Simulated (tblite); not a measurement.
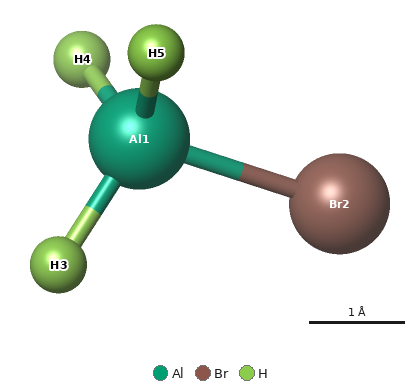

*The structure as given in the input (ball-and-stick view, seen at a tilt; atoms are numbered from 1 in the order of the input). Sticks mark near contacts.*

Bond lengths as drawn: Al–Br 2.30 Å and Al–H 1.60 Å.

## Property calculation of AlH3Br (charge −1)

AlH3Br, charge −1, SMILES [AlH3-][Br], computed with GFN1-xTB, U-SCC, in an applied electric field, ddCOSMO solvent (tblite 0.8.0).

The geometry comes from this level: GFN2-xTB.

Input file (run.py):
```python
# GFN1-xTB single point with population analysis
import json
import numpy as np
from tblite.interface import Calculator
from tblite.library import ffi
from tblite.interface import symbols_to_numbers

geometry = """
Al     0.111890    -0.001540    -0.142390
Br    -1.314590     0.020460     1.667290
H      0.134100     1.487580    -0.738230
H     -0.483530    -1.058610    -1.191520
H      1.552130    -0.447890     0.404850
"""
lines = [l.split() for l in geometry.strip().splitlines()]
symbols = [l[0] for l in lines]
numbers = np.array(symbols_to_numbers(symbols))
positions = np.array([l[1:4] for l in lines], float) / 0.52917721

xtb = Calculator("GFN1-xTB", numbers, positions, charge=-1, uhf=0)
xtb.set("accuracy", 0.3)
xtb.set("guess", 2)  # eeqbc
xtb.set("max-iter", 80)
xtb.add("spin-polarization", 1.0)
xtb.add("electric-field", ffi.new("double[3]", [0.0004, 0.0032, -0.0059]))  # atomic units
xtb.add("ddX-solvation", 24.5, "cosmo")
xtb.add("bond-orders")
xtb.add("molecular-multipoles")
res = xtb.singlepoint()

thr = 0.1
print(f"total energy: {res.get('energy') * 627.5095:.8f} kcal/mol")
eps = np.atleast_2d(res.get("orbital-energies")) * 27.211386
occ = np.atleast_2d(res.get("orbital-occupations"))
filled = occ.sum(axis=0) if eps.shape[0] == 1 else occ[0]
homo = np.nonzero(filled > 0.5)[0].max()
print("  MO   occupation   energy/eV")
for i in range(max(0, homo - 4), min(eps.shape[1], homo + 5)):
    print(f"{i + 1:4d} {filled[i]:10.4f} {eps[0, i]:12.4f}")
mu = res.get("dipole") * 2.541746
print(f"|mu|: {np.linalg.norm(mu):.4f} D, components " + " ".join(f"{c:.4f}" for c in mu))
q = res.get("charges")
print("atom     charge    atomic energy/Eh")
for i, (s, e) in enumerate(zip(symbols, res.get("energies"))):
    print(f"{s:<2}{i + 1:<3} {q[i]:9.4f} {e:14.6f}")
bo = res.get("bond-orders")
bo = bo[..., 0] if bo.ndim == 3 else bo
print("Bond orders above {}:".format(thr))
for i in range(len(symbols)):
    for k in range(i):
        if bo[i, k] > thr:
            print(f"  {symbols[k]}{k + 1}-{symbols[i]}{i + 1}  {bo[i, k]:.3f}")
print("traceless quadrupole (xx xy yy xz yz zz, e bohr^2):", np.round(res.get("quadrupole"), 4))
out = {k: np.asarray(res.get(k)).tolist() for k in ("energy", "gradient", "charges", "dipole", "orbital-energies", "orbital-occupations", "bond-orders", "energies", "quadrupole")}
out.update(symbols=symbols, positions=(positions * 0.529177210903).tolist())
json.dump(out, open("results.json", "w"))
```

Launch command:
```bash
python run.py
```

Log:
```
------------------------------------------------------------
  cycle        total energy    energy error   density error
------------------------------------------------------------
      1     -7.131777998879  -7.1507814E+00   2.6567725E-01
      2     -7.190432778751  -5.8654780E-02   9.9237172E-02
      3     -7.193103601238  -2.6708225E-03   5.7321677E-02
      4     -7.192994367320   1.0923392E-04   9.8288031E-03
      5     -7.193109974006  -1.1560669E-04   6.3657444E-04
      6     -7.193110413030  -4.3902350E-07   5.2727377E-05
      7     -7.193110410177   2.8525795E-09   5.4932855E-05
      8     -7.193110413392  -3.2141747E-09   3.9416381E-06
------------------------------------------------------------

 total:                                   0.035 sec
total energy: -4513.74511895 kcal/mol
  MO   occupation   energy/eV
   3     1.0000     -11.9974
   4     1.0000     -11.9063
   5     1.0000     -11.6347
   6     1.0000     -11.1280
   7     1.0000     -10.9539
   8     0.0000      -3.3321
   9     0.0000      -2.5906
  10     0.0000      -2.4942
  11     0.0000      -1.9531
|mu|: 2.1971 D, components 0.8594 0.5024 -1.9586
atom     charge    atomic energy/Eh
Al1     -0.2101      -1.557251
Br2     -0.1606      -3.934546
H 3     -0.1965      -0.561068
H 4     -0.2092      -0.566760
H 5     -0.2236      -0.573486
Bond orders above 0.1:
  Al1-Br2  0.868
  Al1-H3  0.860
traceless quadrupole (xx xy yy xz yz zz, e bohr^2): [ 0.0179 -0.5781  3.5387  8.3498  0.7477 -3.5566]
```

Results in brief:

- outcome: converged
- total energy: −7.193110 hartree
- basis functions: 24
- largest force: 0.946 eV/Å
- HOMO: −10.95 eV
- LUMO: −3.33 eV
- hardware: 1 thread of AMD EPYC (Zen 3), 64 GiB of memory available, shared host
- peak memory: 0.11 GiB

Settings chosen away from the usual ones: accuracy; epsilon; field; guess; max_iter; solvent_model; spinpol.

Run time: the tblite run behind this (5 atoms in its input) took 0.16 s (wall time) on one thread of AMD EPYC 7R13 (Zen 3). The machine was shared with other jobs.
